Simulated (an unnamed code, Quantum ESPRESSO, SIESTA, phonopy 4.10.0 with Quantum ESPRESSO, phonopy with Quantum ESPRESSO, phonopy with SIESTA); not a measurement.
**KSrH3 (Pm-3m): what a setting does to phonons from forces**

Which setting is enough for the force constants of KSrH3 (Pm-3m)?

Calculated with Quantum ESPRESSO 7.5; DFT LDA, plane waves, GBRV ultrasoft pseudopotentials (first level).

The structure was built from a prototype and need not be the compound's stable phase.

### Step 1. The starting structure

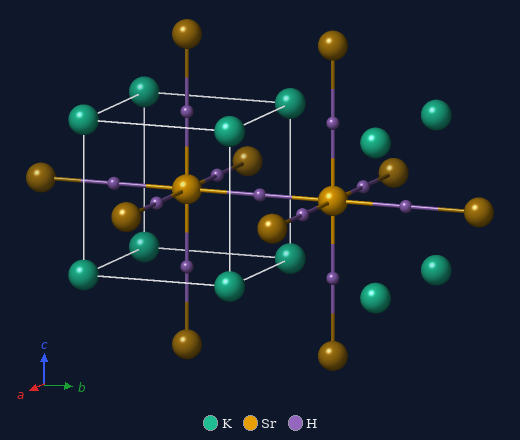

The starting structure, seen slightly off an axis (potassium teal, strontium orange, hydrogen purple). 1×2×1 cells are drawn. Some periodic images of atoms are drawn too.

Structure file:

```cif
data_structure
_symmetry_space_group_name_H-M 'P 1'
_symmetry_Int_Tables_number 1
_cell_length_a 4.9588
_cell_length_b 4.9588
_cell_length_c 4.9588
_cell_angle_alpha 90.000
_cell_angle_beta 90.000
_cell_angle_gamma 90.000
_cell_volume 121.94
loop_
_atom_site_label
_atom_site_type_symbol
_atom_site_fract_x
_atom_site_fract_y
_atom_site_fract_z
_atom_site_occupancy
K1 K 0.00000 0.00000 0.00000 1
Sr2 Sr 0.50000 0.50000 0.50000 1
H3 H 0.50000 0.50000 0.00000 1
H4 H 0.50000 0.00000 0.50000 1
H5 H 0.00000 0.50000 0.50000 1
```

### Step 2. A probe with smearing

A cheap run with smearing and empty bands tells whether the crystal has a gap, which sets the smearing width and the k meshes later on.

This step: DFT LDA, scalar-relativistic, plane waves, PAW; PAW set soft_1 (unnamed code).

Contents of input.yaml:

```yaml
crystal:
  lattice:
    - [4.9588, 0.0, 0.0]
    - [0.0, 4.9588, 0.0]
    - [0.0, 0.0, 4.9588]
  atoms:
    - { symbol: K, position: [0.0, 0.0, 0.0] }
    - { symbol: Sr, position: [0.5, 0.5, 0.5] }
    - { symbol: H, position: [0.5, 0.5, 0.0] }
    - { symbol: H, position: [0.5, 0.0, 0.5] }
    - { symbol: H, position: [0.0, 0.5, 0.5] }
kpoints:
  mp_grid: { grid: [4, 4, 4] }
hamiltonian:
  xc: lda
  pseudopotentials: { kind: paw, paw: { folder: soft_1 }, xc_functional: pbe }
scf:
  occupations: { method: gaussian, width: 0.1 }
output:
  forces: true
  stress: true
  eigenvalues: true
```

Run with:

```sh
dft run input.yaml --threads 4 --pin off --max-ram 9216MiB --backend cpu --events-out ev --progress --plain --runs-dir out
```

Numbers of over 12 decimals in the logs are rounded to 6 here.

Log:

```text
Engine: dft, aarch64-unknown-linux-gnu
Pseudopotentials: kind: paw
Pseudopotential: K, paw, valence charge 9, recommended cutoff 420 eV (normal), soft_1/K.paw
Pseudopotential: Sr, paw, valence charge 10, recommended cutoff 420 eV (normal), soft_1/Sr.paw
Pseudopotential: H, paw, valence charge 1, recommended cutoff 420 eV (normal), soft_1/H.paw
Functional definition: SPW92
  exchange = slater_x
  correlation = pw_c
Crystal: 5 atoms, lattice volume = 121.935 Å³
Basis set: ecut = 420 eV, 2373 PW (Γ)
Bands: 16, of which v1, the nominal top of the filled ones, is band 11 counted from 1 (10 counted from 0)
Symmetry: 48 space group operations
Space group: Pm-3m (ITA 221), of the structure as read, at distance tolerance 5.0e-5 Å
k-points: 10 of 64
Non-local potential: K, projectors of the file, l = 0: 3, l = 1: 2, l = 2: 2
Non-local potential: Sr, projectors of the file, l = 0: 3, l = 1: 2, l = 2: 2
[...]
Σ components = -4988.764702   (vs F -4988.764702, Δ=0.00e0)
--- Forces (eV/Å), atoms counted from 1 ---
  atom   1  K     -0.00000000     0.00000000     0.00000000
  atom   2  Sr    -0.00000000     0.00000000    -0.00000000
  atom   3  H     -0.00000000    -0.00000000     0.00000000
  atom   4  H     -0.00000000    -0.00000000    -0.00000000
  atom   5  H      0.00000000    -0.00000000    -0.00000000
  max |Σ_I F_I| component: 1.76e-30 eV/Å
--- Stress (GPa, compression-positive) ---
       -3.191756       0.000000       0.000000
       -0.000000      -3.191756      -0.000000
        0.000000       0.000000      -3.191756
  P = ⅓ Tr σ = -3.1918 GPa (-31.918 kbar)
--- Band table (eV; the first three rows and the last of 10) ---
  k-point 0: bands = [... 7 lower, -12.3270, -1.6860, 0.2733, 0.2733, 6.6787, 6.6787, 6.6787, 6.8971]
  k-point 1: bands = [... 7 lower, -12.3269, -1.3392, 0.3281, 0.3450, 5.5479, 6.1188, 6.1188, 6.6826]
  k-point 2: bands = [... 7 lower, -12.3267, -0.8615, 0.2317, 0.4216, 5.4717, 5.8015, 5.8015, 6.1590]
  k-point 9: bands = [... 7 lower, -12.3451, 0.7514, 0.7514, 0.7514, 4.1207, 4.1207, 4.1207, 5.7914]
[key lines of the parts left out:]
SCF converged after 7 iterations
Free energy (F): -4988.764702 eV
Fermi energy:    1.992269 eV
```

Wall time 0.61 s (4 threads of Arm Neoverse V1, shared host); peak memory 0.32 GiB; 1.8 s of CPU time.

Numbers from this step:

```
pressure          : -3.192 GPa
gap on the k-mesh : 2.482 eV
volume per atom   : 24.39 Å³
```

A gap of 2.5 eV opens on this mesh, so the crystal is taken as an insulator; the start stands at -3.2 GPa.

### Step 3. Relaxing the cell, Quantum ESPRESSO LDA

A level has its own equilibrium cell, which is sought here; levels that aren't relaxed below take the first one's cell. Plane waves with GBRV ultrasoft potentials: the basis doesn't move with the atoms and converges with the cutoff.

This step: DFT LDA, plane waves, GBRV ultrasoft pseudopotentials (Quantum ESPRESSO 7.5).

Contents of relax.py:

```python
import os
import numpy as np
from ase.io import read, write
from ase.calculators.espresso import Espresso, EspressoProfile
from ase.constraints import FixSymmetry
from ase.optimize import BFGS
from ase.filters import FrechetCellFilter

def calculator(label):
    return Espresso(profile=EspressoProfile(command='mpirun -n 4 pw.x -nk 4', pseudo_dir=os.path.abspath('pseudo')), directory=label,
                    pseudopotentials={'K': 'K.upf', 'Sr': 'Sr.upf', 'H': 'H.upf'}, kpts=(6, 6, 6),
                    input_data=dict(ecutwfc=54.0, ecutrho=324.0, occupations='smearing', smearing='gaussian', degauss=0.002, conv_thr=1e-10,
                                    mixing_beta=0.7, electron_maxstep=200, tprnfor=True, tstress=True, disk_io='none'))

atoms = read('POSCAR')
atoms.set_constraint(FixSymmetry(atoms, symprec=1e-3))
atoms.calc = calculator('relax')
opt = BFGS(FrechetCellFilter(atoms), trajectory='relax.traj')
if not opt.run(fmax=0.002, steps=80):
    raise RuntimeError('relaxation not converged')
print('cell', atoms.cell.cellpar().round(4), 'volume per atom', round(atoms.get_volume() / len(atoms), 4))
```

Contents of POSCAR:

```
K  Sr H 
 1.0000000000000000
     4.9588000000000001    0.0000000000000000    0.0000000000000000
     0.0000000000000000    4.9588000000000001    0.0000000000000000
     0.0000000000000000    0.0000000000000000    4.9588000000000001
 K   Sr  H  
   1   1   3
Direct
  0.0000000000000000  0.0000000000000000  0.0000000000000000
  0.5000000000000000  0.5000000000000000  0.5000000000000000
  0.5000000000000000  0.5000000000000000  0.0000000000000000
  0.5000000000000000  0.0000000000000000  0.5000000000000000
  0.0000000000000000  0.5000000000000000  0.5000000000000000
```

Run with:

```sh
python relax.py
```

Log:

```text
[clock times left out]
Step          Energy          fmax
BFGS:    0    -1778.472937        0.488911
BFGS:    1    -1778.483071        0.480200
BFGS:    2    -1778.688094        0.197247
BFGS:    3    -1778.721334        0.040544
BFGS:    4    -1778.722889        0.002546
BFGS:    5    -1778.722892        0.000074
cell [ 4.6476  4.6476  4.6476 90.     90.     90.    ] volume per atom 20.0781
```

Hardware: 4 MPI ranks.

Relaxation path:

```csv
step,energy less that of the first step (eV),volume (Å³)
1,0.0000,121.94
2,-0.0101,121.43
3,-0.2152,107.69
4,-0.2484,99.05
5,-0.2500,100.48
6,-0.2500,100.39
```

| conventional cell, symmetrised | before | after | change |
| --- | --- | --- | --- |
| a (Å) | 4.959 | 4.648 | -6.3 % |
| b (Å) | 4.959 | 4.648 | -6.3 % |
| c (Å) | 4.959 | 4.648 | -6.3 % |
| volume (Å³/atom) | 24.39 | 20.08 | -17.7 % |

Final coordinates:

```
K Sr H
1.0
     4.64762    0.00000    0.00000
     0.00000    4.64762    0.00000
     0.00000    0.00000    4.64762
K Sr H
1 1 3
Cartesian
  0.0000 0.0000 0.0000
  2.3238 2.3238 2.3238
  2.3238 2.3238 0.0000
  2.3238 0.0000 2.3238
  0.0000 2.3238 2.3238
```

Worked out from the results:

```
volume per atom : 20.08 Å³
```

The cutoff is raised for this step, since the stress converges more slowly than the forces and a low one would shrink the cell.

### Step 4. Displaced cells, Quantum ESPRESSO LDA (own cell)

At the zone centre all cells move alike, so single atoms of the unit cell are moved, by 0.02 Å along the few directions that symmetry leaves unlike. A plane-wave run of another program serves as the yardstick of the series.

Contents of forces.py:

```python
import os
import numpy as np
from ase.io import read, write
from ase.calculators.espresso import Espresso, EspressoProfile
from glob import glob

def calculator(label):
    return Espresso(profile=EspressoProfile(command='mpirun -n 4 pw.x -nk 4', pseudo_dir=os.path.abspath('pseudo')), directory=label,
                    pseudopotentials={'K': 'K.upf', 'Sr': 'Sr.upf', 'H': 'H.upf'}, kpts=(6, 6, 6),
                    input_data=dict(ecutwfc=40.0, ecutrho=240.0, occupations='smearing', smearing='gaussian', degauss=0.002, conv_thr=1e-10,
                                    mixing_beta=0.7, electron_maxstep=200, tprnfor=True, tstress=False, disk_io='none'))

forces = []
for name in sorted(glob('POSCAR-*')):
    atoms = read(name, format='vasp')
    atoms.calc = calculator(name.replace('POSCAR', 'disp'))
    forces.append(atoms.get_forces())
    print(name, 'energy', round(atoms.get_potential_energy(), 6), 'eV  largest force', round(float(abs(forces[-1]).max()), 5), 'eV/A', flush=True)
np.save('forces.npy', np.array(forces))
```

Contents of POSCAR:

```
K  Sr H 
 1.0000000000000000
     4.6476237999999999    0.0000000000000000    0.0000000000000000
     0.0000000000000000    4.6476237999999999    0.0000000000000000
     0.0000000000000000    0.0000000000000000    4.6476237999999999
 K   Sr  H  
   1   1   3
Direct
  0.0000000000000000  0.0000000000000000  0.0000000000000000
  0.5000000000000000  0.5000000000000000  0.5000000000000000
  0.5000000000000000  0.5000000000000000  0.0000000000000000
  0.5000000000000000  0.0000000000000000  0.5000000000000000
  0.0000000000000000  0.5000000000000000  0.5000000000000000
```

Contents of displace.py:

```python
import phonopy
from phonopy.interface.calculator import read_crystal_structure, write_supercells_with_displacements

cell, info = read_crystal_structure('POSCAR', interface_mode='vasp')
ph = phonopy.Phonopy(cell, supercell_matrix=[1, 1, 1], primitive_matrix='P')
ph.generate_displacements(distance=0.02)
write_supercells_with_displacements('vasp', ph.supercell, ph.supercells_with_displacements)
ph.save('phonopy_disp.yaml')
print(len(ph.supercells_with_displacements), 'displaced supercells of', len(ph.supercell), 'atoms')
```

Run with:

```sh
python displace.py
python forces.py
```

Log:

```text
POSCAR-001 energy -1778.690506 eV  largest force 0.0166 eV/A
POSCAR-002 energy -1778.689239 eV  largest force 0.12449 eV/A
POSCAR-003 energy -1778.689989 eV  largest force 0.07722 eV/A
```

The largest force components lie between 0.017 and 0.12 eV/Å. The forces are taken at 40 Ry, well under the cutoff of the relaxation, so they carry a larger basis error.

### Step 5. From forces to phonons, Quantum ESPRESSO LDA (own cell)

Forces over shifts give the constants, symmetry fills in the rest, and the drift of the forces is removed so that the acoustic modes vanish at Γ.

Contents of phonons.py:

```python
import numpy as np
import phonopy

ph = phonopy.load('phonopy_disp.yaml', produce_fc=False, is_nac=False)
f = np.load('forces.npy')
ph.forces = f - f.mean(axis=1, keepdims=True)
ph.produce_force_constants()
ph.symmetrize_force_constants()
ph.run_qpoints([[0, 0, 0]])
print('THz', np.round(ph.qpoints.frequencies[0], 3))
ph.set_irreps([0, 0, 0], degeneracy_tolerance=0.05)
ph.show_irreps()
```

Run with:

```sh
python phonons.py
```

Log:

```text
THz [-7.315 -7.315 -7.315 -4.709 -4.709 -4.709 -0.    -0.     0.     5.35
  5.35   5.35  36.598 36.598 36.598]

-------------------------------
  Irreducible representations
-------------------------------
q-point: [0. 0. 0.]
Point group: m-3m
Point group at q-point: m-3m

Original rotation matrices:

     1         2         3         4         5         6
 --------  --------  --------  --------  --------  --------
  1  0  0  -1  0  0   0 -1  0   0  1  0  -1  0  0   1  0  0
  0  1  0   0 -1  0   1  0  0  -1  0  0   0 -1  0   0  1  0
  0  0  1   0  0 -1   0  0  1   0  0 -1   0  0  1   0  0 -1

     7         8         9        10        11        12
 --------  --------  --------  --------  --------  --------
  0  1  0   0 -1  0   1  0  0  -1  0  0   0 -1  0   0  1  0
 -1  0  0   1  0  0   0 -1  0   0  1  0  -1  0  0   1  0  0
  0  0  1   0  0 -1   0  0 -1   0  0  1   0  0 -1   0  0  1

    13        14        15        16        17        18
 --------  --------  --------  --------  --------  --------
 -1  0  0   1  0  0   0  1  0   0 -1  0   0  0  1   0  0 -1
  0  1  0   0 -1  0   1  0  0  -1  0  0   1  0  0  -1  0  0
  0  0 -1   0  0  1   0  0 -1   0  0  1   0  1  0   0 -1  0

    19        20        21        22        23        24
 --------  --------  --------  --------  --------  --------
  0  0  1   0  0 -1   0  0  1   0  0 -1   0  0  1   0  0 -1
  0 -1  0   0  1  0  -1  0  0   1  0  0   0  1  0   0 -1  0
  1  0  0  -1  0  0   0 -1  0   0  1  0  -1  0  0   1  0  0

    25        26        27        28        29        30
 --------  --------  --------  --------  --------  --------
  0  0 -1   0  0  1   0  0 -1   0  0  1   0  0 -1   0  0  1
  1  0  0  -1  0  0   0 -1  0   0  1  0  -1  0  0   1  0  0
  0 -1  0   0  1  0  -1  0  0   1  0  0   0  1  0   0 -1  0

    31        32        33        34        35        36
 --------  --------  --------  --------  --------  --------
  0  0 -1   0  0  1   0  1  0   0 -1  0   1  0  0  -1  0  0
[...]
37        38        39        40        41        42
 --------  --------  --------  --------  --------  --------
[...]
43        44        45        46        47        48
 --------  --------  --------  --------  --------  --------
[...]
Transformation matrix:

 1.000  0.000  0.000
 0.000  1.000  0.000
 0.000  0.000  1.000

Rotation matrices after transformation matrix:

     E         i        C4        S4       C4^2       sgh
 --------  --------  --------  --------  --------  --------
[...]
C4        S4       C4^2       sgh       C2        sgd
 --------  --------  --------  --------  --------  --------
[...]
C4^2       sgh       C2        sgd       C3        S6
 --------  --------  --------  --------  --------  --------
[...]
C2        sgd       C3        S6        C4        S4
 --------  --------  --------  --------  --------  --------
[...]
C3        S6        C2        sgd       C3        S6
 --------  --------  --------  --------  --------  --------
[...]
C4        S4        C3        S6        C4        S4
 --------  --------  --------  --------  --------  --------
[...]
0  1  0   0 -1  0   0  0  1   0  0 -1   0  0  1   0  0 -1
  1  0  0  -1  0  0   1  0  0  -1  0  0   0 -1  0   0  1  0

    C3        S6        C2        sgd       C3        S6
 --------  --------  --------  --------  --------  --------
  0 -1  0   0  1  0  -1  0  0   1  0  0   0 -1  0   0  1  0
  0  0  1   0  0 -1   0  0  1   0  0 -1   0  0 -1   0  0  1
 -1  0  0   1  0  0   0  1  0   0 -1  0   1  0  0  -1  0  0

    C2        sgd       C3        S6        C4        S4
 --------  --------  --------  --------  --------  --------
 -1  0  0   1  0  0   0  1  0   0 -1  0   1  0  0  -1  0  0
  0  0 -1   0  0  1   0  0 -1   0  0  1   0  0 -1   0  0  1
  0 -1  0   0  1  0  -1  0  0   1  0  0   0  1  0   0 -1  0

Character table:

  1 (  -7.315): T2u
    ( 3,   0.0) ( 3, 180.0) ( 1, 180.0) ( 1,   0.0) ( 1, 180.0) ( 1,   0.0)
    ( 1, 180.0) ( 1,   0.0) ( 1, 180.0) ( 1,   0.0) ( 1,   0.0) ( 1, 180.0)
    ( 1, 180.0) ( 1,   0.0) ( 1,   0.0) ( 1, 180.0) ( 0,   0.0) ( 0,   0.0)
    ( 1,   0.0) ( 1, 180.0) ( 0,   0.0) ( 0,   0.0) ( 1, 180.0) ( 1,   0.0)
    ( 0,   0.0) ( 0,   0.0) ( 1,   0.0) ( 1, 180.0) ( 0,   0.0) ( 0,   0.0)
    ( 1, 180.0) ( 1,   0.0) ( 0,   0.0) ( 0,   0.0) ( 1, 180.0) ( 1,   0.0)
    ( 0,   0.0) ( 0,   0.0) ( 1,   0.0) ( 1, 180.0) ( 0,   0.0) ( 0,   0.0)
    ( 1,   0.0) ( 1, 180.0) ( 0,   0.0) ( 0,   0.0) ( 1, 180.0) ( 1,   0.0)

  4 (  -4.709): T1u
    ( 3,   0.0) ( 3, 180.0) ( 1,   0.0) ( 1, 180.0) ( 1, 180.0) ( 1,   0.0)
    ( 1,   0.0) ( 1, 180.0) ( 1, 180.0) ( 1,   0.0) ( 1, 180.0) ( 1,   0.0)
    ( 1, 180.0) ( 1,   0.0) ( 1, 180.0) ( 1,   0.0) ( 0,   0.0) ( 0,   0.0)
    ( 1, 180.0) ( 1,   0.0) ( 0,   0.0) ( 0,   0.0) ( 1,   0.0) ( 1, 180.0)
    ( 0,   0.0) ( 0,   0.0) ( 1, 180.0) ( 1,   0.0) ( 0,   0.0) ( 0,   0.0)
    ( 1,   0.0) ( 1, 180.0) ( 0,   0.0) ( 0,   0.0) ( 1,   0.0) ( 1, 180.0)
    ( 0,   0.0) ( 0,   0.0) ( 1, 180.0) ( 1,   0.0) ( 0,   0.0) ( 0,   0.0)
    ( 1, 180.0) ( 1,   0.0) ( 0,   0.0) ( 0,   0.0) ( 1,   0.0) ( 1, 180.0)

  7 (  -0.000): T1u
[...]
10 (   5.350): T1u
[...]
13 (  36.598): T1u
    ( 3,   0.0) ( 3, 180.0) ( 1,   0.0) ( 1, 180.0) ( 1, 180.0) ( 1,   0.0)
    ( 1,   0.0) ( 1, 180.0) ( 1, 180.0) ( 1,   0.0) ( 1, 180.0) ( 1,   0.0)
    ( 1, 180.0) ( 1,   0.0) ( 1, 180.0) ( 1,   0.0) ( 0,   0.0) ( 0,   0.0)
    ( 1, 180.0) ( 1,   0.0) ( 0,   0.0) ( 0,   0.0) ( 1,   0.0) ( 1, 180.0)
    ( 0,   0.0) ( 0,   0.0) ( 1, 180.0) ( 1,   0.0) ( 0,   0.0) ( 0,   0.0)
    ( 1,   0.0) ( 1, 180.0) ( 0,   0.0) ( 0,   0.0) ( 1,   0.0) ( 1, 180.0)
    ( 0,   0.0) ( 0,   0.0) ( 1, 180.0) ( 1,   0.0) ( 0,   0.0) ( 0,   0.0)
    ( 1, 180.0) ( 1,   0.0) ( 0,   0.0) ( 0,   0.0) ( 1,   0.0) ( 1, 180.0)
```

Worked out from the results:

- highest optical zone-centre mode (no LO-TO term): 1221 cm⁻¹
- lowest optical zone-centre mode: -244.0 cm⁻¹

No LO-TO term; unit eigenvectors of the mass-weighted matrix. Modes at Γ, with each element's share of the kinetic energy (negative means imaginary):

```csv
mode,frequency (cm⁻¹),symmetry,K %,Sr %,H %
1,-244.0,T2u,0,0,100
2,-244.0,T2u,0,0,100
3,-244.0,T2u,0,0,100
4,-157.1,T1u,36,8,55
5,-157.1,T1u,36,8,55
6,-157.1,T1u,36,8,55
7,0.0,T1u,30,68,2
8,0.0,T1u,30,68,2
9,0.0,T1u,30,68,2
10,178.4,T1u,33,23,43
11,178.4,T1u,33,23,43
12,178.4,T1u,33,23,43
13,1220.8,T1u,0,1,99
14,1220.8,T1u,0,1,99
15,1220.8,T1u,0,1,99
```

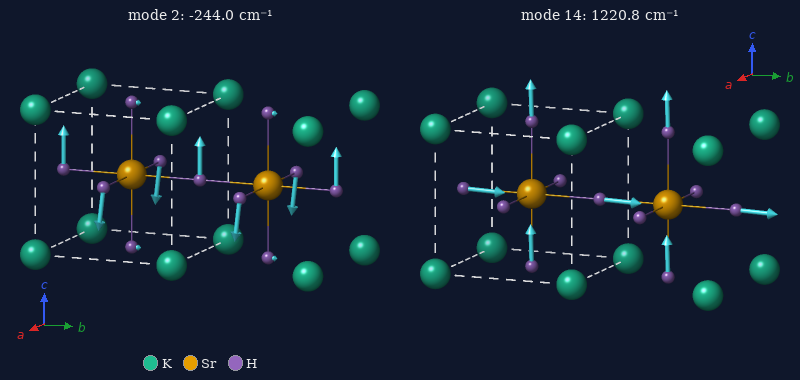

Displacement patterns of modes 2 and 14 at Γ; arrows are exaggerated. 1×2×1 cells are drawn. Some periodic images of atoms are drawn too.

The lowest optical mode at Γ is imaginary, 244i cm⁻¹.

### Step 6. Forces on displaced atoms, k mesh 8×8×8

Forces are sums over the zone, so the k mesh is scanned at a fixed cell. Strictly confined atomic orbitals (DZP) keep the basis small; forces then carry an error of the basis and a ripple from the real-space grid.

This step: DFT LDA, numerical atomic orbitals (DZP), PseudoDojo norm-conserving pseudopotentials converted to PSML (SIESTA 5.4.2).

Contents of forces.py:

```python
import os
import numpy as np
from ase.io import read, write
from ase.units import Rydberg
from ase.calculators.siesta import Siesta
from ase.calculators.siesta.parameters import Species
from glob import glob

def calculator(label):
    return Siesta(label='siesta', directory=label, command='mpirun -n 4 siesta < PREFIX.fdf > PREFIX.out', xc='PW92', basis_set='DZP',
                  energy_shift=0.02 * Rydberg, mesh_cutoff=800 * Rydberg, spin='non-polarized', pseudo_path=os.path.abspath('pseudo'), symlink_pseudos=True,
                  species=[Species(symbol=e, basis_set='DZP', pseudopotential=e + '.psml') for e in ['K', 'Sr', 'H']],
                  fdf_arguments={'kgrid.MonkhorstPack': ['8 0 0 0.0', '0 8 0 0.0', '0 0 8 0.0'], 'SCF.DM.Tolerance': 1e-6, 'MaxSCFIterations': 200, 'SCF.MustConverge': True,
                                 'ElectronicTemperature': '0.01 eV', 'SCF.Mixer.Weight': 0.2, 'SCF.Mixer.History': 8, 'Diag.ParallelOverK': True,
                                 'Grid.CellSampling': ['0.5 0.5 0.0', '0.5 0.0 0.5', '0.0 0.5 0.5']})

forces = []
for name in sorted(glob('POSCAR-*')):
    atoms = read(name, format='vasp')
    atoms.calc = calculator(name.replace('POSCAR', 'disp'))
    forces.append(atoms.get_forces())
    print(name, 'energy', round(atoms.get_potential_energy(), 6), 'eV  largest force', round(float(abs(forces[-1]).max()), 5), 'eV/A', flush=True)
np.save('forces.npy', np.array(forces))
```

POSCAR is that of step 4.

displace.py is that of step 4.

Run with:

```sh
python displace.py
python forces.py
```

Log:

```text
POSCAR-001 energy -1791.428473 eV  largest force 0.02223 eV/A
POSCAR-002 energy -1791.426682 eV  largest force 0.18854 eV/A
POSCAR-003 energy -1791.427733 eV  largest force 0.1164 eV/A
```

The largest force components lie between 0.022 and 0.19 eV/Å.

[end of part 1 of 3]

[Host names and launcher messages were left out of these logs when they were recorded.]

[Logs are printed without paths, hosts, clocks, repeated set-up lines and the standing remarks that a program may print on its own settings, such as how far it seeks lower states.]

[Hosts, paths, dates, database ids (printed as entryN), source tags and the programs' standing remarks are cut or masked in the printed files.]
